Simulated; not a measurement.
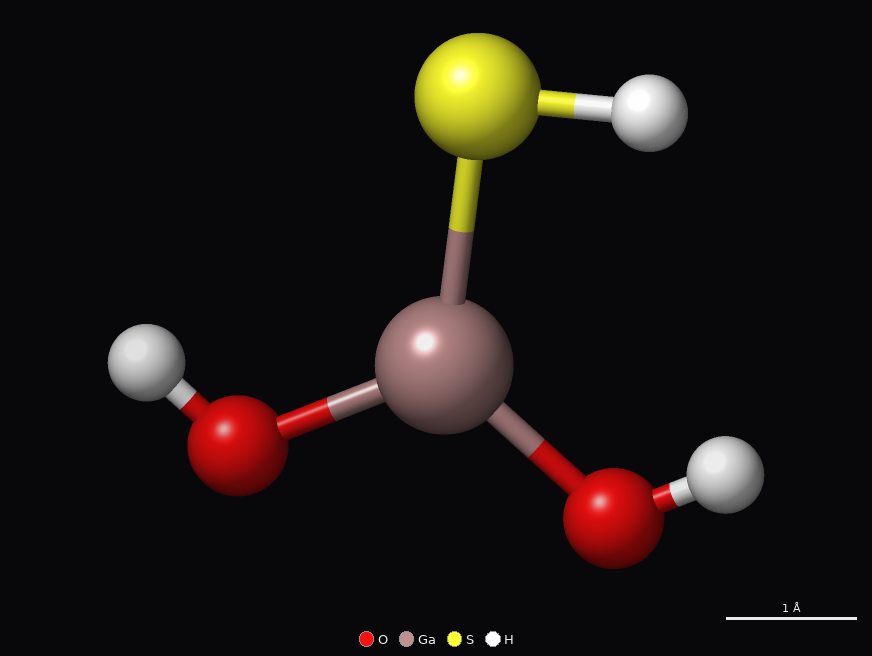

The structure as it stands in the input.

Input:

```yaml
crystal:
  periodic: [false, false, false]
  atoms:
    - {symbol: O, position_ang: [-1.503351, -0.944889, -0.182838]}
    - {symbol: Ga, position_ang: [-0.022049, -0.087719, 0.282540]}
    - {symbol: O, position_ang: [0.365845, -0.185767, 2.009132]}
    - {symbol: S, position_ang: [1.267393, 1.018479, -1.113196]}
    - {symbol: H, position_ang: [-1.716197, -0.888639, -1.116050]}
    - {symbol: H, position_ang: [1.170262, 0.274831, 2.255584]}
    - {symbol: H, position_ang: [0.499299, 0.745703, -2.180872]}
basis:
  gaussian: {orbitals: def2-SVP}
hamiltonian: {xc: {name: revPBE}}
md: {timestep: 1 fs, n_steps: 20, ensemble: nve, temperature: 300, initial_velocities: maxwell_boltzmann, seed: 74}
```

Command:

```sh
dft run in.yaml --threads 4 --pin off --events-out ev --progress --plain --max-ram 10444MiB
```

What the program printed (its end):

```
mean field -67338.26046688 eV, -2474.6354286455 hartree, gradient 5.1e-5 eV, S^2 0.000000; 1 other end points of the search recorded, 0 dependent functions left out
the calculation of the forces begins
reference -67338.26051202 eV, -2474.6354303042 hartree; 33, 33 occupied and 60, 60 virtual orbitals, 1020 factors
md step    20: t =    20.00 fs  T =   262.1 K  F+E_penalty+E_count = -67338.26046688 eV  E_kin = 0.169401 eV  conserved = -67338.09106597 eV  (29 SCF iters)
Total energy: -67338.26051202 eV, -2474.6354303042 hartree
Atom 0 at    -1.572119    -0.918444    -0.081341 Å, force     0.078168     0.105694    -0.557790 eV/Å
Atom 1 at     0.023885    -0.118518     0.258202 Å, force    -0.602863    -0.025145     0.595240 eV/Å
Atom 2 at     0.241765    -0.191521     2.065601 Å, force     0.513734     0.272748    -0.211598 eV/Å
Atom 3 at     1.270175     1.072473    -1.142651 Å, force    -0.162514    -0.182912    -0.757917 eV/Å
Atom 4 at    -1.876737    -0.756835    -1.002652 Å, force     0.136093    -0.117866     0.362671 eV/Å
Atom 5 at     1.026175     0.317953     2.371472 Å, force    -0.296526    -0.252946    -0.139486 eV/Å
Atom 6 at     0.599055     0.655438    -2.297112 Å, force     0.333907     0.200426     0.708880 eV/Å
Dipole moment:     0.201880     0.170124    -0.464772 e Å
```

Self-consistency was reached.

Run time: the run behind this (7 atoms in its input) took 12 s (wall time) on 4 threads of Arm Neoverse V2. The host was shared, and the program was a development build.
